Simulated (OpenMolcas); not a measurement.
# TiHCl3O: single-point calculation (part 1 of 2)

TiHCl3O, SMILES Cl[Ti](Cl)(Cl)O, computed with CCSD(T)/def2-SVP, RHF (OpenMolcas 26.06).

The run did not end well. The geometry comes from this level: PBE0-D4/def2-TZVP.

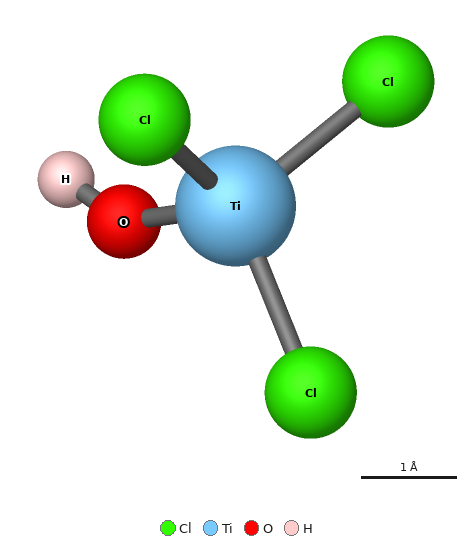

The structure as given in the input (ball-and-stick view, seen at a tilt). Sticks mark near contacts. Bond lengths as drawn: Cl–Ti 2.18 Å, H–O 0.96 Å and O–Ti 1.74 Å.

**Input**
```
&GATEWAY
BASLIB
$CurrDir
COORD
6
angstrom
Cl      -1.629250      -0.831330       1.360800
Ti      -0.080580      -0.347470      -0.093680
Cl       1.757320      -1.362960       0.488070
Cl      -0.693400      -0.978720      -2.087950
O        0.191890       1.375840      -0.087440
H        0.454040       2.144630       0.420190
BASIS
def2-SVP
GROUP
NoSym
&SEWARD
HIGH
&SCF
THRESHOLDS
1e-10 1e-07 1e-07 1e-05
PRORBITALS
0
&CHCC
FROZEN
21
THRESHOLD
1e-08
MAXITERATIONS
80
&CHT3
FROZEN
21
```

Machine: 1 thread of AMD EPYC (Zen 3), 128 GiB of memory available, shared host.

Run as:
```bash
export MOLCAS_MEM=1860
pymolcas test.input > test.log
```

**Log**
```
--- Start Module: gateway ---

                                              &GATEWAY

                       available to each process: 1.9 GB of memory, 1 thread

 Basis Set     1 Label: CL.DEF2-SVP
 Basis set is read from library:.
 basistype.tbl is not found

 Basis Set     2 Label: TI.DEF2-SVP
 Basis set is read from library:.
 basistype.tbl is not found

 Basis Set     3 Label: CL.DEF2-SVP
 Basis set is read from library:.
 basistype.tbl is not found

 Basis Set     4 Label: O.DEF2-SVP
 Basis set is read from library:.
 basistype.tbl is not found

 Basis Set     5 Label: H.DEF2-SVP
 Basis set is read from library:.
 basistype.tbl is not found

++    Symmetry information:
      ---------------------

                    Character Table for C1

                             E
                    a        1  x, y, xy, Rz, z, xz, Ry, yz, Rx, I
--

++    Basis set information:
      ----------------------

      Basis set label: CL.DEF2-SVP.........

      Electronic valence basis set:
      ------------------
      Associated Effective Charge  17.000000 au
      Associated Actual Charge     17.000000 au
      Nuclear Model: Point charge

      Shell  nPrim  nBasis  Cartesian Spherical Contaminant
         s      10       4        X
         p       7       3        X
         d       1       1                 X

      Basis set label: TI.DEF2-SVP.........

      Electronic valence basis set:
      ------------------
      Associated Effective Charge  22.000000 au
      Associated Actual Charge     22.000000 au
      Nuclear Model: Point charge

      Shell  nPrim  nBasis  Cartesian Spherical Contaminant
         s      14       5        X
         p       9       3        X
         d       5       2                 X
         f       1       1                 X

      Basis set label: CL.DEF2-SVP.........

      Electronic valence basis set:
      ------------------
      Associated Effective Charge  17.000000 au
      Associated Actual Charge     17.000000 au
      Nuclear Model: Point charge

      Shell  nPrim  nBasis  Cartesian Spherical Contaminant
         s      10       4        X
         p       7       3        X
         d       1       1                 X

      Basis set label: O.DEF2-SVP.........

      Electronic valence basis set:
      ------------------
      Associated Effective Charge   8.000000 au
      Associated Actual Charge      8.000000 au
      Nuclear Model: Point charge

      Shell  nPrim  nBasis  Cartesian Spherical Contaminant
         s       7       3        X
         p       4       2        X
         d       1       1                 X

      Basis set label: H.DEF2-SVP.........

      Electronic valence basis set:
      ------------------
      Associated Effective Charge   1.000000 au
      Associated Actual Charge      1.000000 au
      Nuclear Model: Point charge

      Shell  nPrim  nBasis  Cartesian Spherical Contaminant
         s       4       2        X
         p       1       1        X
--

++    Molecular structure info:
      -------------------------

                    ************************************************
                    **** Cartesian Coordinates / bohr, angstrom ****
                    ************************************************

     Center  Label                x              y              z                     x              y              z
        1      CL1             -3.078836      -1.570986       2.571539             -1.629250      -0.831330       1.360800
        2      TI2             -0.152274      -0.656623      -0.177030             -0.080580      -0.347470      -0.093680
        3      CL3              3.320854      -2.575621       0.922319              1.757320      -1.362960       0.488070
        4      CL4             -1.310336      -1.849513      -3.945654             -0.693400      -0.978720      -2.087950
        5      O5               0.362620       2.599961      -0.165238              0.191890       1.375840      -0.087440
        6      H6               0.858011       4.052763       0.794044              0.454040       2.144630       0.420190

                    ***************************************
                    *    InterNuclear Distances / bohr    *
                    ***************************************

               1 CL1           2 TI2           3 CL3           4 CL4           5 O5            6 H6
    1 CL1      0.000000
    2 TI2      4.117700        0.000000
    3 CL3      6.684703        4.117491        0.000000
    4 CL4      6.758622        4.119056        6.758129        0.000000
    5 O5       6.060558        3.297058        6.059750        6.073561        0.000000
    6 H6       7.091179        4.913449        7.072307        7.874219        1.810047        0.000000

                    *******************************************
                    *    InterNuclear Distances / angstrom    *
                    *******************************************

               1 CL1           2 TI2           3 CL3           4 CL4           5 O5            6 H6
    1 CL1      0.000000
    2 TI2      2.178993        0.000000
    3 CL3      3.537392        2.178883        0.000000
    4 CL4      3.576509        2.179710        3.576248        0.000000
    5 O5       3.207109        1.744728        3.206682        3.213990        0.000000
    6 H6       3.752490        2.600085        3.742504        4.166857        0.957836        0.000000
--

            Nuclear Potential Energy            537.72716911 au

--- Stop Module: gateway /rc=_RC_ALL_IS_WELL_ ---

--- Start Module: seward ---

                                              &SEWARD

                       available to each process: 1.9 GB of memory, 1 thread

               SEWARD will generate:
                  Multipole Moment integrals up to order  2
                  Kinetic Energy integrals
                  Nuclear Attraction integrals (point charge)
                  One-Electron Hamiltonian integrals
                  Velocity integrals
                  Orbital angular momentum around ( -0.2237  -1.1509  -0.1538 )
                  Velocity quadrupole around ( -0.2237  -1.1509  -0.1538 )
                  Cholesky decomposed two-electron repulsion integrals
                   - CD Threshold:   1.00E-08

                   Integrals are discarded if absolute value <: 1.00E-40
                   Integral cutoff threshold is set to       <: 1.00E-40

            Nuclear Potential Energy            537.72716911 au

      Basis set specifications :
      Symmetry species         a
      Basis functions          104

--- Stop Module: seward /rc=_RC_ALL_IS_WELL_ ---
--- Module seward spent 8 seconds ---

--- Start Module: scf ---

                                                &SCF

                       available to each process: 1.9 GB of memory, 1 thread

++    Input section:
      --------------

      Header of the integral files:

      Cartesian coordinates in angstrom:
      -----------------------------------------------------
      No.  Label        X            Y            Z
      -----------------------------------------------------
       1   CL1       -1.62925000  -0.83133000   1.36080000
       2   TI2       -0.08058000  -0.34747000  -0.09368000
       3   CL3        1.75732000  -1.36296000   0.48807000
       4   CL4       -0.69340000  -0.97872000  -2.08795000
       5   O5         0.19189000   1.37584000  -0.08744000
       6   H6         0.45404000   2.14463000   0.42019000
      -----------------------------------------------------
      Nuclear repulsion energy =  537.72716911
--

++    Orbital specifications:
      -----------------------

      Symmetry species               1
                                     a
      Frozen orbitals                0
      Occupied orbitals             41
      Secondary orbitals            63
      Deleted orbitals               0
      Total number of orbitals     104
      Number of basis functions    104
--

      Molecular charge                           0.000

++    Optimization specifications:
      ----------------------------

      SCF Algorithm: LK-Cholesky
      LK screening threshold:                     4.50E-02
      Local-Exchange (LK) algorithm.
       - the density matrix is decomposed
      The actual AO density is used
      Number of density matrices in core                 5
      Maximum number of NDDO SCF iterations            400
      Maximum number of HF SCF iterations              400
      Threshold for SCF energy change             1.00E-10
      Threshold for density matrix                1.00E-07
      Threshold for Fock matrix                   1.00E-07
      Threshold for linear dependence             1.00E-09
      Threshold at which DIIS is turned on        1.50E-01
      Maximum depth in the DIIS procedure                5
      Maximum depth in the BFGS Hessian update          30
      Threshold at which QNR/C2DIIS is turned on  7.50E-02
      Threshold for Norm(delta) (QNR/C2DIIS)      1.00E-05
      All orbitals punched on: SCFORB
--

      Input vectors read from INPORB
      Orbital file label: *Guess orbitals

++ Convergence information
                                   SCF        iterations: Energy and convergence statistics

Iter     Tot. SCF        One-elec.       Two-elec.     Energy      Max Dij or  Max Fij      DNorm      TNorm      AccCon     Time
         Energy          Energy          Energy        Change      Delta Norm                                                in Sec.

 The total and one-electron energies are shifted by a value of      2000. a.u.

   1  -301.541836577 -2248.153204161  1408.884198477   0.00E+00    3.00E-01*   1.23E-01*    1.43E+01   3.23E+02   None         1.
   2  -301.858981256 -2236.772013174  1397.185862812  -3.17E-01*   3.03E-01*   6.05E-02*    1.43E+01   3.21E+02   EDIIS        1.
   3  -301.804521925 -2247.935118658  1408.403427626   5.45E-02*   5.96E-02*   5.37E-02*    1.44E+01   3.23E+02   EDIIS        1.
   4  -301.972768188 -2241.063586455  1401.363649161  -1.68E-01*   2.20E-02*   7.76E-03*    1.44E+01   3.22E+02   c2DIIS       1.
   5  -301.974297316 -2241.174080111  1401.472613689  -1.53E-03*   2.06E-02*   6.51E-03*    1.44E+01   3.22E+02   QNRc2DIIS    1.
   6  -301.974620132 -2241.038770416  1401.336981177  -3.23E-04*   9.51E-03*   4.91E-03*    1.44E+01   3.22E+02   QNRc2DIIS    1.
   7  -301.974956614 -2241.153169248  1401.451043527  -3.36E-04*   5.72E-03*   7.88E-04*    1.44E+01   3.22E+02   QNRc2DIIS    1.
   8  -301.974969458 -2241.093068216  1401.390929651  -1.28E-05*   2.02E-03*   7.02E-04*    1.44E+01   3.22E+02   QNRc2DIIS    1.
   9  -301.974981382 -2241.136813302  1401.434662813  -1.19E-05*   7.30E-04*   1.08E-04*    1.44E+01   3.22E+02   QNRc2DIIS    1.
  10  -301.974981805 -2241.136346148  1401.434195236  -4.23E-07*   1.23E-04*   2.76E-05*    1.44E+01   3.22E+02   QNRc2DIIS    1.
  11  -301.974981827 -2241.137962410  1401.435811477  -2.18E-08*   4.74E-05*   1.11E-05*    1.44E+01   3.22E+02   QNRc2DIIS    1.
  12  -301.974981831 -2241.137756157  1401.435605220  -3.98E-09*   2.85E-05*   4.97E-06*    1.44E+01   3.22E+02   QNRc2DIIS    1.
  13  -301.974981832 -2241.137592633  1401.435441695  -6.82E-10*   7.49E-06    9.21E-07*    1.44E+01   3.22E+02   QNRc2DIIS    1.
  14  -301.974981832 -2241.137636559  1401.435485620  -5.18E-11    1.72E-06    2.19E-07*    1.44E+01   3.22E+02   QNRc2DIIS    1.
  15  -301.974981832 -2241.137617358  1401.435466420   0.00E+00    7.98E-07    8.89E-08     1.44E+01   3.22E+02   QNRc2DIIS    1.
```

Run time: the OpenMolcas run behind this (6 atoms in its input) lasted 21 min of wall time on one thread of AMD EPYC 7R43 (Zen 3). The machine was shared with other jobs, which can slow a run.
